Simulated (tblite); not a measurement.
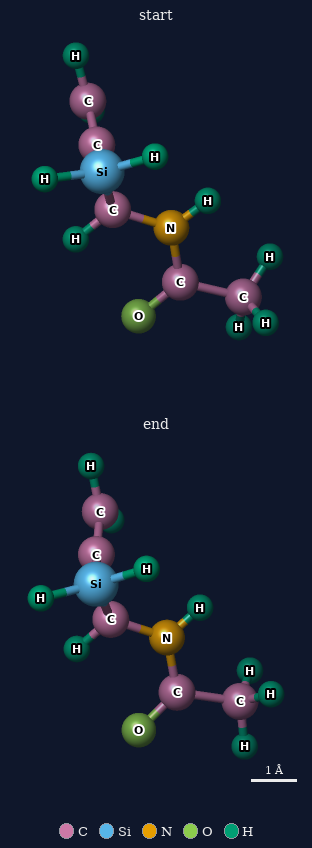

The structure of C5H9NOSi before (top) and after (bottom) a relaxation, at one scale.

Style: ball-and-stick. Shown from a free direction.

All numbers below come from GFN2-xTB geometry optimisation, gas phase (tblite 0.8.0). 

> Summarise the run.

Over 137 geometry steps the energy falls by 0.586 eV. The largest move after the best rigid fit is that of an H atom, 0.86 Å. Largest moves by element: H 0.86 Å, O 0.36 Å, C 0.29 Å, N 0.17 Å, Si 0.17 Å. Among the contacts that change: C–N 1.434 → 1.352 Å, C–Si 1.859 → 1.923 Å, H–N 1.054 → 1.008 Å, C–O 1.257 → 1.214 Å. Among the angles between lasting bonds that change: C–C–C 143.8° → 135.5°, N–C–H 116.6° → 108.8°, Si–C–N 119.7° → 126.3°. Among other motions, torsion angles change about C–C by about 30°. The run took 2.3 s on 1 thread of AMD EPYC (shared host).
